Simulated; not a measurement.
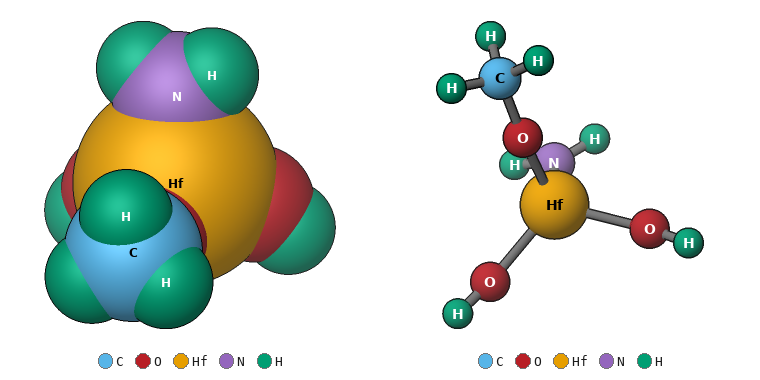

Two views of one molecule.

Charge 0, singlet. The geometry was computed by an optimisation with PBE0-D4/def2-TZVP.

**Give the formula.**

CH7HfNO3, 13 atoms: 1 carbon, 7 hydrogen, 1 hafnium, 1 nitrogen and 3 oxygen.

**What is its SMILES?**

C[O][Hf]([NH2])([OH])[OH]

**Count the bonded pairs by element.**

3 Hf–O, 3 C–H, 2 N–H, 2 O–H, 1 C–O, 1 Hf–N.

More results for the same structure follow; atom numbers are the same in all pictures, views and colours differ.

**Geometry**

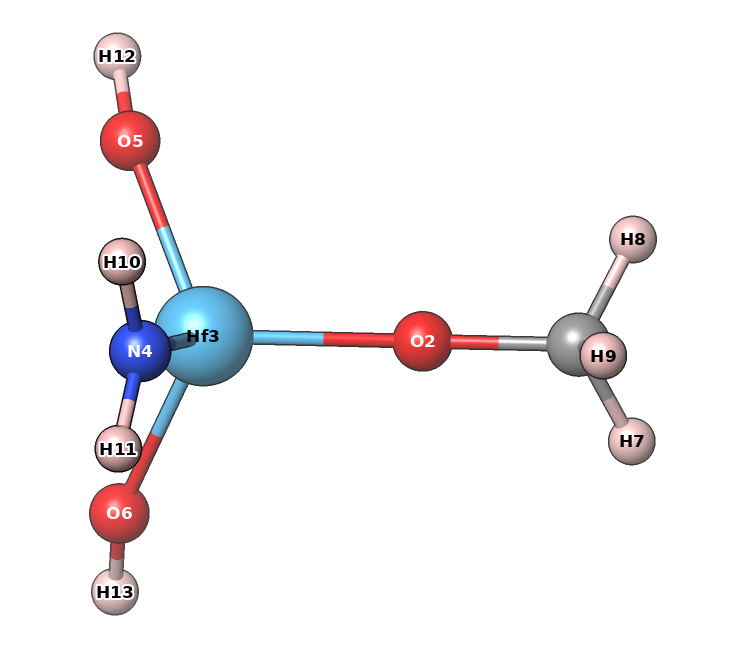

Hf3 lies behind N4. The molecule seen a little off the N4–Hf3 bond, N4 in front. Atoms fade into the background with distance from the viewer.

**What is the torsion angle H10–N4–Hf3–O2? The sign is positive where the front bond must turn clockwise to cover the back bond.**

92°, about perpendicular.

**Electronic properties**

Method: RKS r2SCAN0-D4/def2-TZVPP, core potentials on Hf.

Predict the main results.

- HOMO energy (Kohn–Sham orbital): −7.06 eV
- LUMO energy (Kohn–Sham orbital): 0.44 eV
- HOMO–LUMO gap: 7.50 eV
- dispersion correction: −7.0 kJ/mol

**Vibrations**

Harmonic vibrations computed with RKS PBE0-D4/def2-TZVP, core potentials on Hf at a stationary point of the same level.

**List the wavenumbers.**

33 modes: 36, 63, 67, 79, 128, 151, 163, 187, 192, 215, 234, 260, 293, 406, 490, 507, 613, 667, 683, 1183, 1186, 1236, 1479, 1492, 1492, 1546, 3000, 3064, 3065, 3574, 3665, 4021, 4026 cm⁻¹.

**Dipole moment**

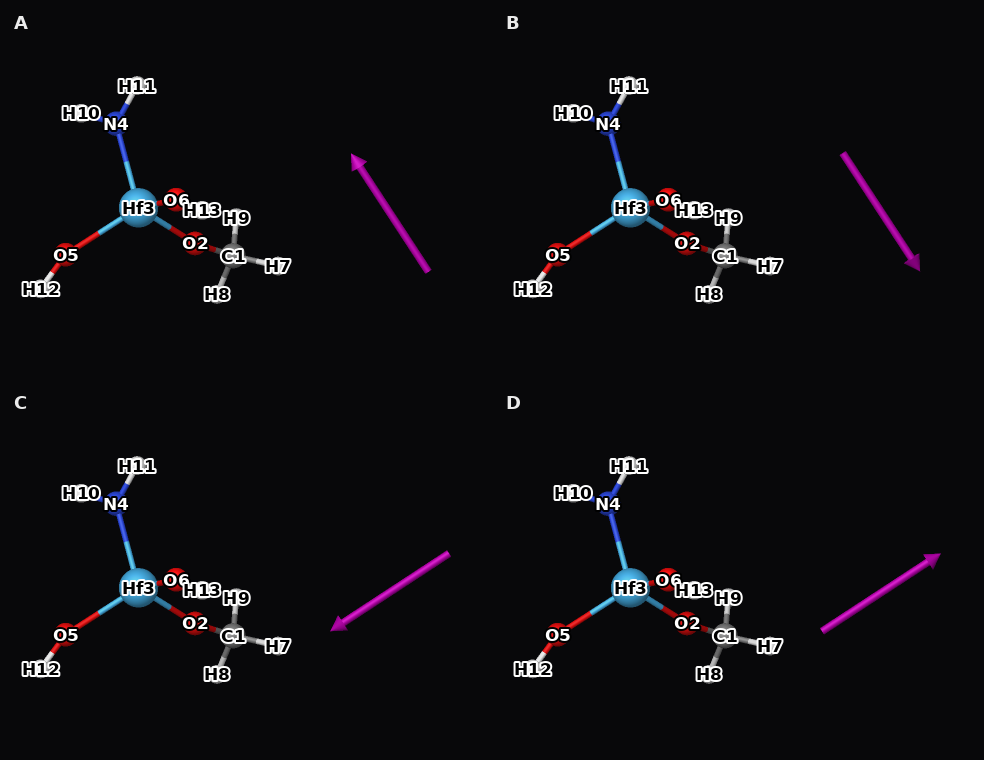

The same molecule four times, each with an arrow. Properties computed with RKS r2SCAN-D4/def2-TZVPP, core potentials on Hf.

**Which arrow points along the dipole moment, from the negative to the positive end?**

B. The dipole moment is 0.88 D; it points from the side of H10, H11 to the side of H7, H8 (the outermost atoms at the two ends).

Wall-clock times with 13 atoms in the input: r2SCAN0-D4/def2-TZVPP single point, 2.5 s; r2SCAN-D4/def2-TZVPP single point, 2.9 s; PBE0-D4/def2-TZVP relaxation, 59 s; PBE0-D4/def2-TZVP vibrational analysis, 2.5 min. They ran on one NVIDIA H100 GPU, with 2 threads (processor not recorded). This isn't a like-for-like benchmark. Some GPUs were shared, and the program was a development build.
